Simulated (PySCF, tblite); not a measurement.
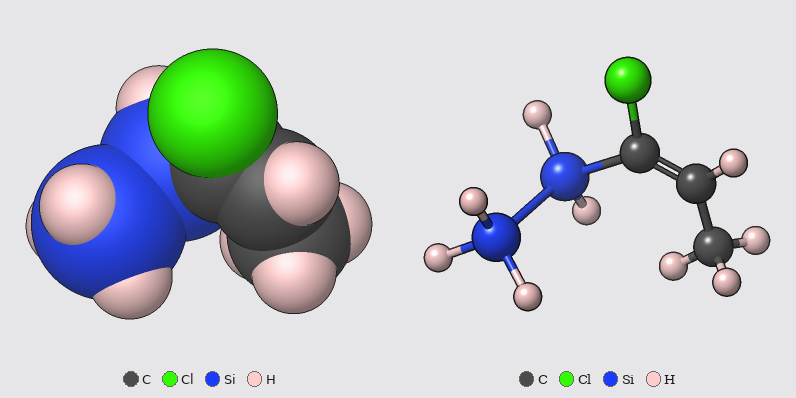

Two views of one molecule.

The geometry was computed by an optimisation with GFN2-xTB. A GFN2-xTB frequency run at this geometry shows a minimum.

Count the atoms of each element.

Answer. C3H9ClSi2, 15 atoms: 3 carbon, 9 hydrogen, 1 chlorine and 2 silicon.

Write the SMILES.

Answer. C/C=C(/Cl)[SiH2][SiH3]

Does it have rings?

Answer. It has no ring.

More results for the same structure follow; atom numbers are the same in all pictures, views and colours differ.

### Symmetry

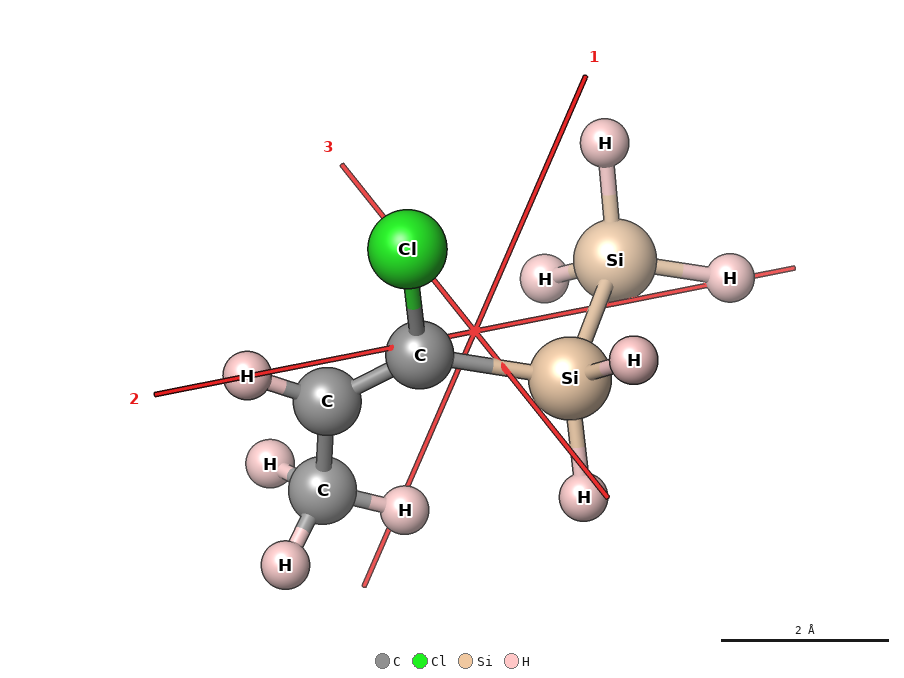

The three principal axes of inertia are drawn and numbered. Depth is shown by fading: the farther an atom, the more it takes the colour of the background. A GFN2-xTB frequency run at this geometry shows a minimum. Masses are those of the most abundant isotopes; constants are for the rigid equilibrium geometry.

Which line is the a axis (least moment of inertia), which b and which c?

Answer. a is line 2, b is line 1, c is line 3; the moments are 260, 418, 570 u Å².

What kind of rotor is it, and what are its rotational constants in GHz?

Answer. An asymmetric top (C1): A = 1.94, B = 1.21, C = 0.886 GHz. Ray's parameter κ is −0.39, nearer the prolate limit.

### Charges

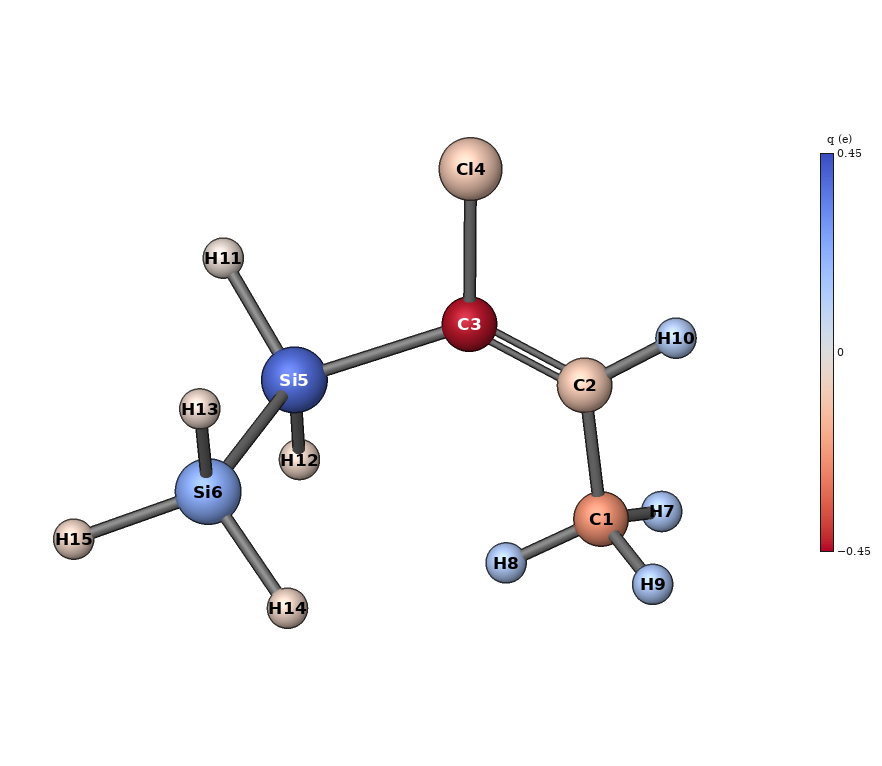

Atoms are coloured by their Mulliken charges. A GFN2-xTB frequency run at this geometry shows a minimum. Properties computed with PBE0/pcSseg-1, gas phase (PySCF 2.14.0).

List the Mulliken charges.

| atom | value (e) |
| --- | --- |
| C1 | −0.24 |
| C2 | −0.10 |
| C3 | −0.44 |
| Cl4 | −0.10 |
| Si5 | 0.38 |
| Si6 | 0.23 |
| H7 | 0.14 |
| H8 | 0.13 |
| H9 | 0.13 |
| H10 | 0.12 |
| H11 | −0.03 |
| H12 | −0.06 |
| H13 | −0.05 |
| H14 | −0.06 |
| H15 | −0.06 |

### Electronic properties

A GFN2-xTB frequency run at this geometry shows a minimum. Properties computed with PBE0/pcSseg-1, gas phase (PySCF 2.14.0).

What is the dipole moment?

Answer. 2.05 D.

Estimate the HOMO energy (Kohn–Sham orbital).

Answer. −7.17 eV.

Give the HOMO–LUMO gap at this level.

Answer. 6.60 eV.

### Quadrupole coupling

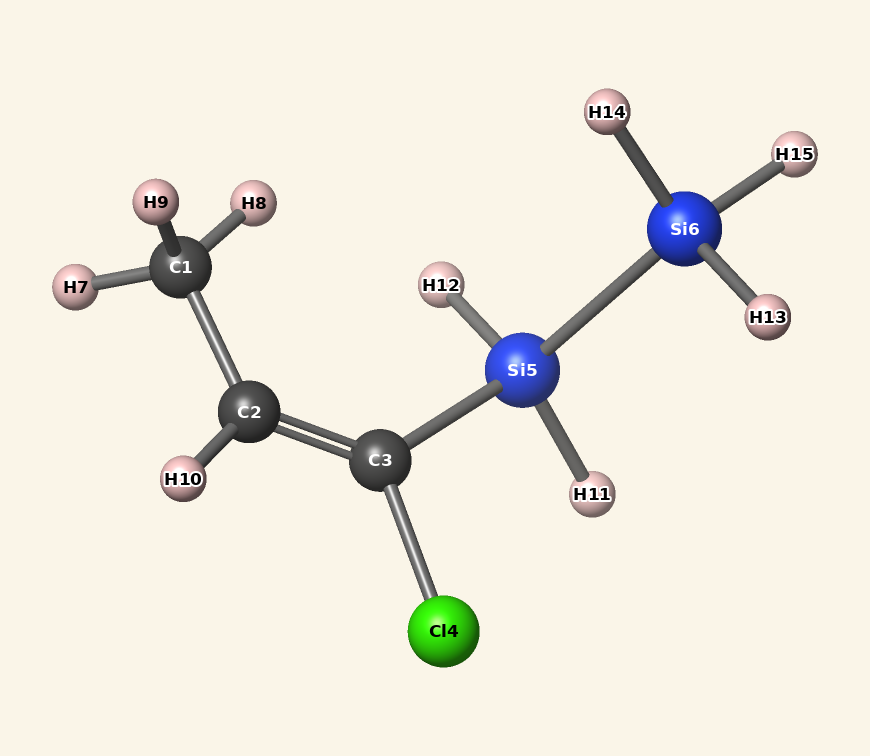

A GFN2-xTB frequency run at this geometry shows a minimum. Electric field gradients from the ground-state density, PBE0/pcSseg-1 (PySCF 2.14.0), non-relativistic apart from any core potentials.

Give the largest field-gradient component, the quadrupole coupling constant and the asymmetry for 35Cl at Cl4 (Q = −81.7 mb), 2H at H7 (Q = 2.86 mb), 2H at H8 (Q = 2.86 mb).

```csv
atom,V_zz (a.u.),e²qQ/h (MHz),η
Cl4,3.775,−72.5,0.08
H7,0.310,0.208,0.02
H8,0.316,0.212,0.04
```

### NMR shielding

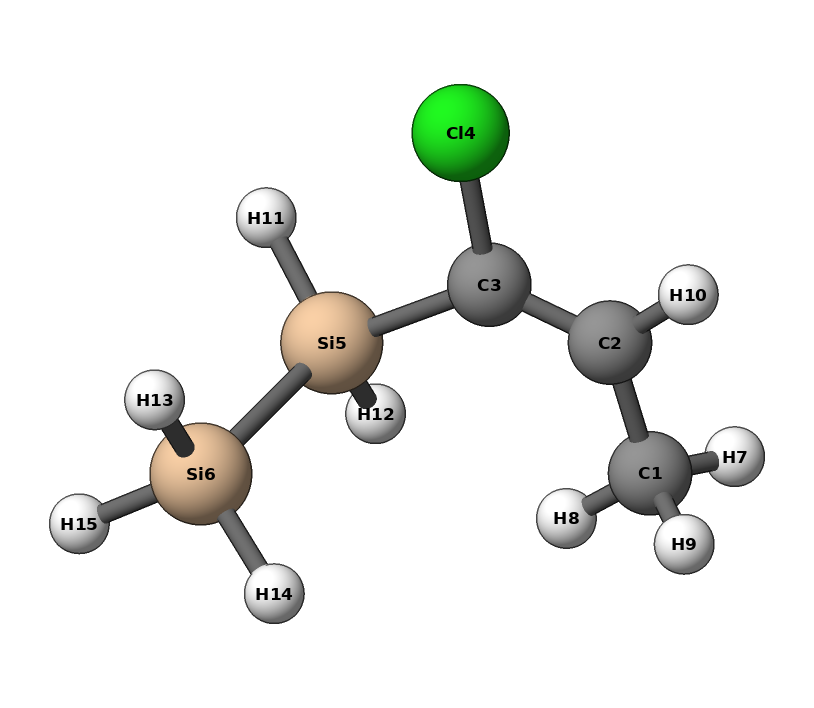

A GFN2-xTB frequency run at this geometry shows a minimum. Method: GIAO PBE0/pcSseg-1 NMR shielding, non-relativistic, gas phase (PySCF 2.14.0). Principal shieldings σ11 ≤ σ22 ≤ σ33, span Ω = σ33 − σ11, skew κ = 3(σiso − σ22)/Ω.

Give the shielding tensors of the Cl atoms.

| atom | σ11 | σ22 | σ33 | σiso | Ω | κ |
| --- | --- | --- | --- | --- | --- | --- |
| Cl4 | 479.1 | 567.2 | 972.9 | 673.1 | 493.8 | 0.64 |

Shieldings and span in ppm.

Mulliken values depend strongly on the basis set and can even reverse the polarity of a bond. The geometry is semi-empirical. Around Si such bond lengths and angles can be off by a tenth of an ångström or more and by several degrees, and values that hang on the shape move with them.

Wall time with 15 atoms in the input: PBE0/pcSseg-1 NMR shielding in PySCF, 19 s, on one thread of Arm Neoverse V2. The hosts were shared with other jobs, which can slow a run.
